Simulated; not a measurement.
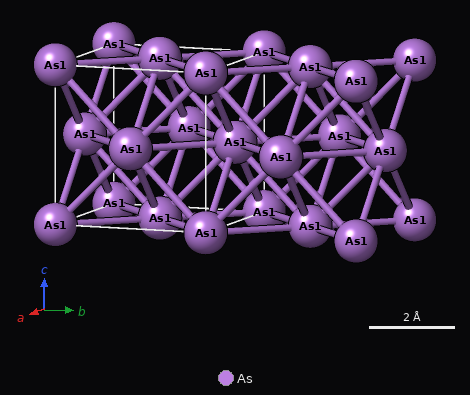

Fig. 1: The structure as given in the input (ball-and-stick view of the cell 4 times as large as that of the calculation, set on its symmetry axes, repeated 1 × 2 × 1, seen slightly off an axis; atoms are numbered from 1 in the order of the input).

# As: single-point calculation

As (1 atom in the cell), computed with DFT, PBE, PAW with the program's default frozen-core files, scalar-relativistic, no spin polarisation.

Its volume is 0.71 times that of the source entry. It belongs to a series of runs on one base structure; here: volume scaled by 0.71, to set the pressure. Figures and captions count atoms from 1; the log counts them from 0 in places.

## Log
```
Engine: dft, x86_64-unknown-linux-gnu
Pseudopotentials: kind: paw
Pseudopotential: As, paw, valence charge 15, recommended cutoff 420 eV (normal), As.paw
Functional definition: PBE
  parameter kappa = 0.804
  parameter beta = 0.06672455060314922
  exchange = pbe_x(kappa = kappa, mu = beta*pi^2/3)
  correlation = pbe_c(beta = beta)
Crystal: 1 atoms, lattice volume = 13.732 Å³
Basis set: ecut = 420 eV, 283 PW (Γ), exchange–correlation on 36×36×36 points (8 copies of the dense FFT grid, shifted against one another)
Bands: 12, of which v1, the nominal top of the filled ones, is band 8 counted from 1 (7 counted from 0)
Symmetry: 48 space group operations
Space group: Fm-3m (ITA 225), of the structure as read, at distance tolerance 2.4e-5 Å
k-points: 165 of 4913
Non-local potential: As, projectors of the file, l = 0: 2, l = 1: 2, l = 2: 3, l = 3: 1
PAW form: soft (Blöchl's): semilocal exchange-correlation on the pseudo side does not see the compensation charge
PAW one-centre angular grid: As, 590 points (default); XC on 64 Gauss nodes
Initial density: superposition of atomic densities (neutral atoms: chi_scale 0, normalization atom), corrected by the library's trained network
Initial wavefunctions: pseudopotential atomic-orbital guess
Functional: x = pbe(κ = 0.804, μ = 0.2195149727645171), c = pbe(β = 0.06672455060314922)
SCF iter   1: F=—  HF=-4854.865673 eV  |F-HF|=—  |Δ(HF+E_count)|=         —  Δρ=2.19e-3  dr2=3.48e-4  ethr=1.77e-3  ⟨swp⟩=5.2  Hψ=11591  notcnv=0
preconditioner: auto → none  [metal: Δε(μ)=0.087 eV  Ē_g=37.344 eV  σ=0.080 eV  W_gap=0.26  n_scr=0 (ndim 8)  ℏωp=38.8 eV  f_vac=0.000  D(μ)=0.50/eV (n_scr^D=0)]
SCF iter   2: F=—  HF=-4854.865664 eV  |F-HF|=—  |Δ(HF+E_count)|=   9.18e-6  Δρ=1.18e-3  dr2=1.05e-4  ethr=2.32e-6  ⟨swp⟩=2.3  Hψ=4261  notcnv=0
SCF iter   3: F=—  HF=-4854.865682 eV  |F-HF|=—  |Δ(HF+E_count)|=   1.79e-5  Δρ=2.40e-4  dr2=3.84e-6  ethr=7.03e-7  ⟨swp⟩=2.0  Hψ=3124  notcnv=0
SCF iter   4: F=—  HF=-4854.865669 eV  |F-HF|=—  |Δ(HF+E_count)|=   1.32e-5  Δρ=7.67e-5  dr2=6.04e-7  ethr=2.56e-8  ⟨swp⟩=2.0  Hψ=3127  notcnv=0
SCF iter   5: F=—  HF=-4854.865668 eV  |F-HF|=—  |Δ(HF+E_count)|=   1.03e-6  Δρ=1.67e-5  dr2=2.91e-8  ethr=4.03e-9  ⟨swp⟩=2.0  Hψ=3143  notcnv=0
SCF iter   6: F=-4854.865668 eV  HF=-4854.865668 eV  |F-HF|=9.07e-9  |Δ(HF+E_count)|=   7.60e-8  Δρ=4.07e-6  dr2=1.65e-9  ethr=1.94e-10  ⟨swp⟩=5.4  Hψ=8089  notcnv=0
SCF 1 converged in 6 iterations: F = -4854.865668 eV  dr2 = 1.65e-9
  greatest PAW one-centre occupation: 0.999 electrons in one spin orbital (limit 2), on the As atom at site 0 (counted from 0), in its partial waves of l = 2
```

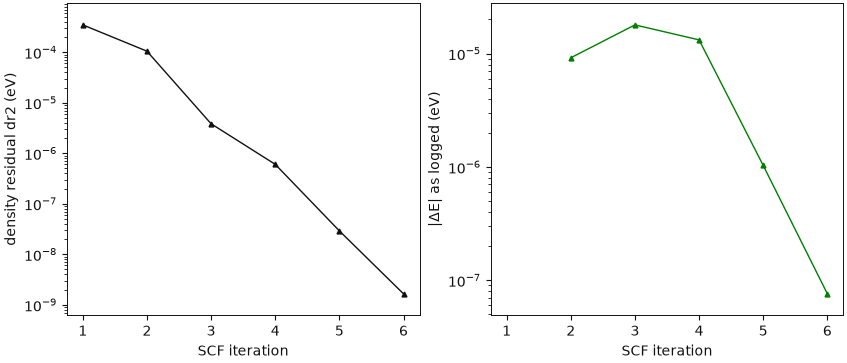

Fig. 2: Convergence of the self-consistent field: density residual dr2 and size of the energy change against the SCF iteration. The residual falls at every step.

```
SCF converged after 6 iterations
Free energy (F): -4854.865668 eV
Harris-Foulkes:  -4854.865668 eV  (|F-HF|=9.07e-9)
Internal energy: -4854.854870 eV  (E = F + TS)
E sigma→0 (E₀):  -4854.860269 eV
Entropy (-TS):   -0.010798 eV (-10.798 meV/atom)
Fermi energy:    19.183716 eV
--- Per-component energies (eV) ---
  E_band       = -115.649084
  E_kinetic    = 108.986547
  E_local      = -1141.125527  (includes V_loc(G=0)·N_el)
  E_nonlocal   = -670.539920
  E_hartree    = 718.428360
  E_xc         = -82.463686
  E_vxc        = -83.543660  (∫ρ·V_xc dr)
  E_paw        = -1834.268068  (= ΣΔE_a)
  E_vpaw       = 233.714563  (= ΣTr[D̂ρ^β])
  E_aug_tail   = 0.000007  (compensation charges beyond the density's cutoff)
  E_ewald      = -1953.872582
  E_smearing   = -0.010798  (= −TS)
  E_closure    = -0.000000  (closes the sum)
  Σ components = -4854.865668   (vs F -4854.865668, Δ=0.00e0)
--- Forces (eV/Å), atoms counted from 1 ---
  atom   1  As     0.00000000     0.00000000     0.00000000
  max |Σ_I F_I| component: 9.86e-32 eV/Å
--- Stress (GPa, compression-positive) ---
       55.509304       0.000000       0.000000
        0.000000      55.509304      -0.000000
       -0.000000       0.000000      55.509304
  P = ⅓ Tr σ = 55.5093 GPa (555.093 kbar)
--- Band table (eV; the first three rows and the last of 165) ---
  k-point 0: bands = ["-17.4551", "-17.4551", "-17.4551", "-17.3971", "-17.3971", "0.4666", "27.9315", "27.9315", "27.9315", "33.2563", "33.2563", "33.2563"]
  k-point 1: bands = ["-17.4549", "-17.4529", "-17.4529", "-17.3972", "-17.3972", "0.5744", "26.7597", "27.7326", "27.7326", "32.6798", "33.5870", "33.5870"]
  k-point 2: bands = ["-17.4544", "-17.4475", "-17.4475", "-17.3968", "-17.3968", "0.8978", "24.2935", "27.2641", "27.2641", "32.2158", "34.3703", "34.3703"]
  k-point 164: bands = ["-17.4433", "-17.4343", "-17.4157", "-17.3748", "-17.3297", "10.8469", "13.6417", "14.1946", "16.3511", "32.6690", "34.2876", "35.8172"]
```

The run was set up as follows.

## The input
```yaml
crystal:
  lattice:
    - [0.0, 1.9006596863, 1.9006596863]
    - [1.9006596863, 0.0, 1.9006596863]
    - [1.9006596863, 1.9006596863, 0.0]
  atoms:
    - { symbol: As, position: [0.0, 0.0, 0.0] }
kpoints:
  mp_grid: { grid: [17, 17, 17] }
scf:
  occupations: { method: fermi_dirac, width: 0.08 }
hamiltonian:
  xc: pbe
  pseudopotentials: { kind: paw }
output:
  forces: true
  stress: true
  eigenvalues: true
```

Launched with:
```bash
dft run input.yaml --threads 1 --pin off --max-ram 3584MiB --backend cpu --events-out ev --progress --plain --runs-dir out
```

## Key numbers

```tsv
quantity	value
outcome	converged
space group (tolerance 0.01 Å)	Fm-3m (225)
electrons treated	15
free energy	−4854.8657 eV
Fermi energy	19.184 eV
pressure	55.51 GPa
largest force (length of the vector)	under 0.001 eV/Å
hardware	1 thread of Intel Xeon (Sapphire Rapids), 64 GiB of memory available, shared host
wall time	1.3 s
peak memory	0.33 GiB
```

## Notes

The cell is under a pressure of 56 GPa at this level, so it is not at its equilibrium volume.
